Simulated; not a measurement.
## Electronic structure of Sc7VN8 in real space

The calculation's input:

```
crystal:
  lattice:
    - [-4.4537261757, 4.4537261757, 0.0]
    - [-4.4537261757, 0.0, 4.4537261757]
    - [0.0, 4.4537261757, 4.4537261757]
  atoms:
    - { symbol: V, position: [0.0, 0.0, 0.0], spin: 0.78 }
    - { symbol: Sc, position: [0.5, 0.0, 0.0] }
    - { symbol: Sc, position: [0.0, 0.5, 0.0] }
    - { symbol: Sc, position: [0.0, 0.0, 0.5] }
    - { symbol: Sc, position: [0.5, 0.5, 0.0] }
    - { symbol: Sc, position: [0.5, 0.0, 0.5] }
    - { symbol: Sc, position: [0.0, 0.5, 0.5] }
    - { symbol: Sc, position: [0.5, 0.5, 0.5] }
    - { symbol: "N", position: [0.75, 0.75, 0.75] }
    - { symbol: "N", position: [0.2433496525, 0.7566503475, 0.7566503475] }
    - { symbol: "N", position: [0.7566503475, 0.2433496525, 0.7566503475] }
    - { symbol: "N", position: [0.7566503475, 0.7566503475, 0.2433496525] }
    - { symbol: "N", position: [0.2433496525, 0.2433496525, 0.7566503475] }
    - { symbol: "N", position: [0.2433496525, 0.7566503475, 0.2433496525] }
    - { symbol: "N", position: [0.7566503475, 0.2433496525, 0.2433496525] }
    - { symbol: "N", position: [0.25, 0.25, 0.25] }
basis:
  ecutwfc: 420
kpoints:
  mp_grid: { grid: [8, 8, 8] }
  band_path: { path: [[0.0, 0.0, 0.0], [0.05, 0.0, 0.0]], npoints: 1 }
hamiltonian:
  xc: pbe
scf:
  occupations: { method: gaussian, width: 0.1 }
  n_extra_bands: 11
output:
  forces: true
  stress: true
  eigenvalues: true
  populations: true
  write_density: true
  write_potential: true
  elf: true
  volumetric_format: npy
magnetization:
  spin_polarized: true
```

Launched as:

```sh
dft run input.yaml --threads 4 --pin off --max-ram 10240MiB --backend cpu --events-out ev --progress --plain --runs-dir out
```

Below, planes, directions and counts refer to the conventional cell (a = 8.91 Å, b = 8.91 Å, c = 8.91 Å, α = 90.00°, β = 90.00°, γ = 90.00°).

Space group Fm-3m; a generated structure, not necessarily the stable one; spin-polarised.

Method: DFT PBE, scalar-relativistic, plane waves, PAW.

The density is the valence pseudo-density of a PAW calculation; it isn't the true density close to the nuclei.

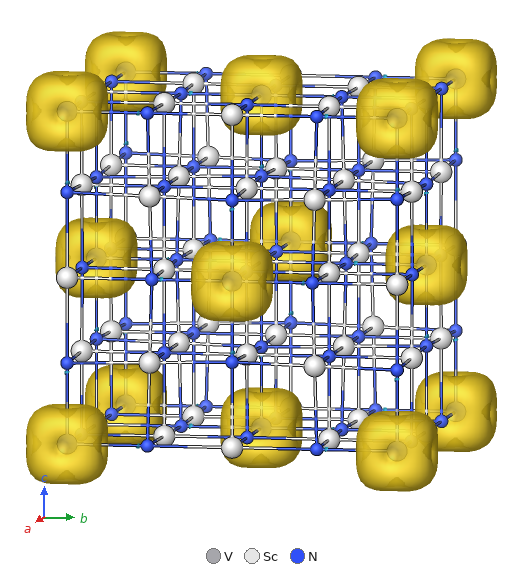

Figure 1. Isosurfaces of the spin density at +0.02 (yellow) and −0.02 e/Å³ (cyan), seen slightly off an axis. Sticks mark near contacts.

> Where is the spin, and how is it ordered?

The spin density sits on V: +0.7 μB (×4) in one cell of 64 atoms: parallel moments, as they must be, since the calculation's own cell holds one magnetic site. The cell of the calculation (16 atoms) carries 0.9 μB of net spin moment.

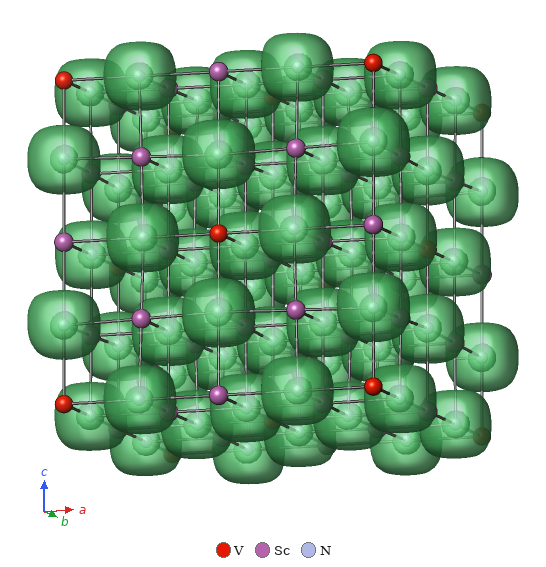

Figure 2. Isosurface of the ELF at 0.6 (green), seen at an oblique angle. Only the valence region is drawn (cores and ρ < 0.01 e/Å³ removed). Sticks mark near contacts.

> Describe the localisation domains.

The ELF exceeds this value in 32 regions wrapped around N (the valence shell of each), counted in one cell of 64 atoms. Regions shared between cells count once. Along the contacts the grid gives the following. V–N (2.17 Å): the ELF peaks at about 0.80 in the valence shell of N, 0.7 Å from its nucleus, and is about 0.25 at the midpoint: no shared electron pair shows on this line. Sc–N (2.23 Å): the ELF peaks at about 0.80 in the valence shell of N, 0.7 Å from its nucleus, and is about 0.20 at the midpoint; no shared electron pair shows on this line.

> Metal or insulator at this level of theory?

It is gapless in this calculation (a metal or semimetal); semilocal functionals without U, or without the true magnetic order, often close the gap of such compounds.

The run behind this (16 atoms in its input) needed 39 s on 4 threads of Arm Neoverse V1, with a peak memory of 1.1 GiB. The host was shared with other jobs. The program was a development build.
